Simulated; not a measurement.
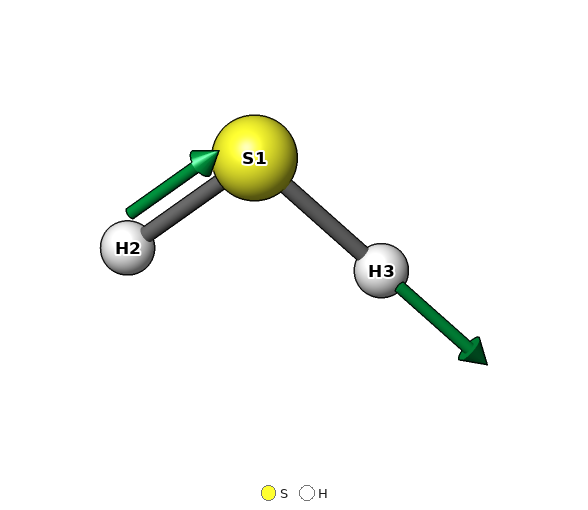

The arrows show one normal mode. Harmonic vibrations computed with RKS PBE0-D4/def2-TZVP at a stationary point of the same level.

Q: Describe the motion.

A: Mostly out-of-phase stretching of 2 S–H bonds.

Q: At what wavenumber does it lie?

A: 2740 cm⁻¹; it is mode 3 of 3 counted from the lowest.

Timing: the PBE0-D4/def2-TZVP vibrational analysis behind this (3 atoms in its input) took 1.9 s on 2 threads of Arm Neoverse V2. The host was shared with other jobs. The program was a development build.
